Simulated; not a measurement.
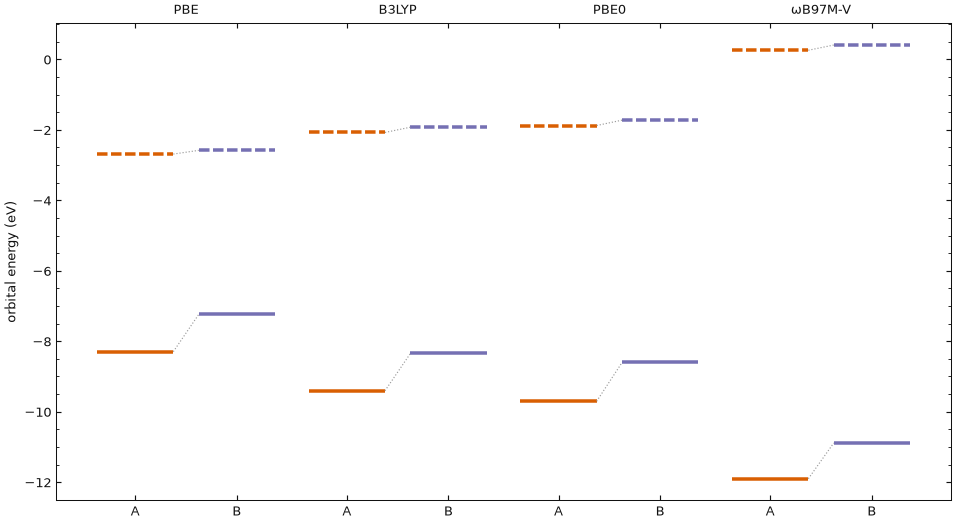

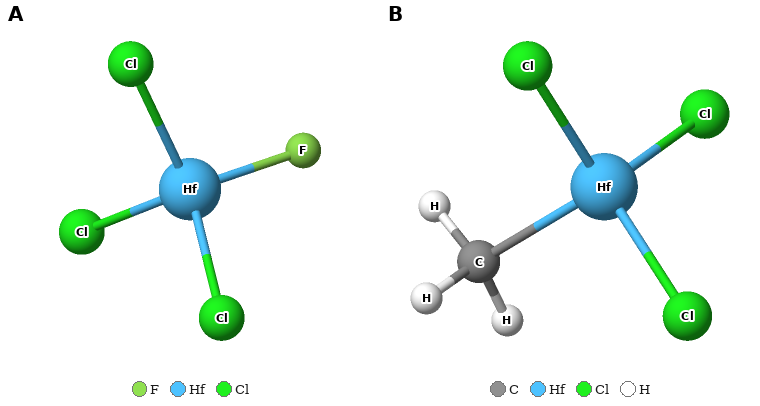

One change: A, HfCl₃F (SMILES [F][Hf]([Cl])([Cl])[Cl]), becomes B, CH₃Cl₃Hf (SMILES [CH3][Hf]([Cl])([Cl])[Cl]). F on Hf is replaced by CH₃. HOMO (solid) and LUMO (dashed) computed in def2-TZVPP at PBE0-D4/def2-TZVP geometries, both minima by their frequencies, gas phase. Empty levels above zero depend strongly on the basis.

What does the change do to HOMO and LUMO?

Answer. PBE: the HOMO rises by 1.06 eV, the LUMO rises by 0.11 eV, and the separation goes from 5.61 to 4.66 eV. B3LYP: the HOMO rises by 1.06 eV, the LUMO rises by 0.15 eV, and the separation goes from 7.33 to 6.42 eV. PBE0: the HOMO rises by 1.10 eV, the LUMO rises by 0.15 eV, and the separation goes from 7.83 to 6.88 eV. ωB97M-V: the HOMO rises by 1.01 eV, the LUMO rises by 0.15 eV, and the separation goes from 12.16 to 11.30 eV.

Do the functionals agree on the effect?

Answer. They agree on the direction for both levels; the HOMO shift lies between 1.01 and 1.10 eV and the LUMO shift between 0.11 and 0.15 eV, while the separations themselves differ by up to 6.6 eV between functionals.

Note: core potentials past krypton; spin-orbit coupling is left out, and with Hf it can shift these values.
